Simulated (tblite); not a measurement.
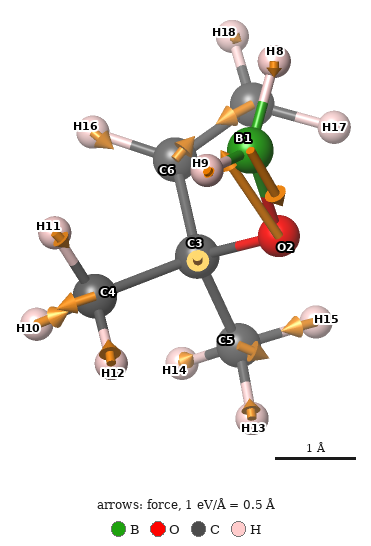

Starting geometry of C5H11BO with the computed forces as orange arrows. Style: ball-and-stick. Shown from a free direction.

Computed with GFN2-xTB geometry optimisation, gas phase in tblite. 

Is this structure relaxed? If not, where do the atoms go?

Answer. It isn't relaxed: the largest force vector, on the O atom, is 3.02 eV/Å. The final displacements have little in common with the starting forces (cosine between the two patterns 0.13). The atom that moves furthest after the best rigid fit is an H atom (1.72 Å). By element the largest moves are H 1.72 Å, C 0.38 Å, B 0.25 Å, O 0.12 Å. Among the contacts that change: B–O 1.490 → 1.321 Å, C–H 1.126 → 1.087 Å, C–C 1.534 → 1.511 Å, C–C 1.338 → 1.318 Å. Bond angles that change, for instance: B–O–C 112.8° → 126.7°, O–B–H 120.6° → 114.6°, C–C–H 119.1° → 113.6°. Among other motions, groups turn about B–O by about 90°, C–C by about 40°. The energy falls by 1.247 eV in 171 geometry steps. The run took 1.6 s on 1 thread of Arm Neoverse N1, on a shared host.
